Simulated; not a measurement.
# Band gap in an electric field: 1T-SnS₂ bilayer, AB

Runs of 1T-SnS₂ bilayer, AB, by PBE; each point is a run of its own. Spin–orbit coupling is left out.

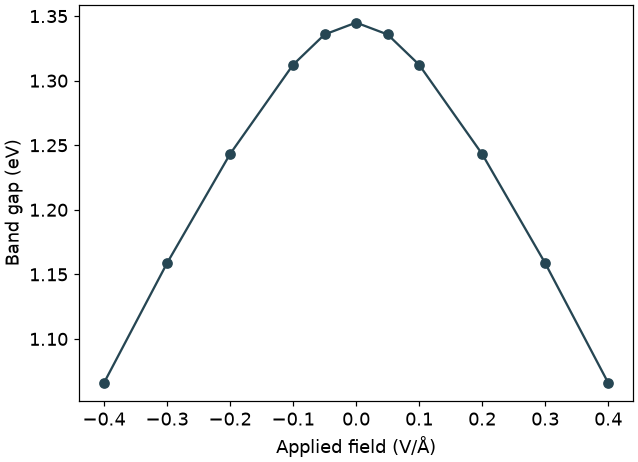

Without a field the gap is 1.34 eV; at 0.4 V/Å it is 1.07 eV.

| Applied field (V/Å) | Band gap (eV) |
| --- | --- |
| −0.4 | 1.07 |
| −0.3 | 1.16 |
| −0.2 | 1.24 |
| −0.1 | 1.31 |
| −0.05 | 1.34 |
| 0 | 1.34 |
| 0.05 | 1.34 |
| 0.1 | 1.31 |
| 0.2 | 1.24 |
| 0.3 | 1.16 |
| 0.4 | 1.07 |

Unless a measurement is named, the values are calculated.

Measured cost of this study's runs, whether or not they are used above (PBE-D3(BJ), SnS2, 6 atoms, k-mesh 18×18×1, cutoff 420 eV), all on 4 threads of AMD EPYC 9R14 (Zen 4), shared host:

| run | runs | wall time |
| --- | --- | --- |
| SCF, bands and DOS | 1 | 9.9 s |
| SCF and bands | 10 | 10 to 11 s each |
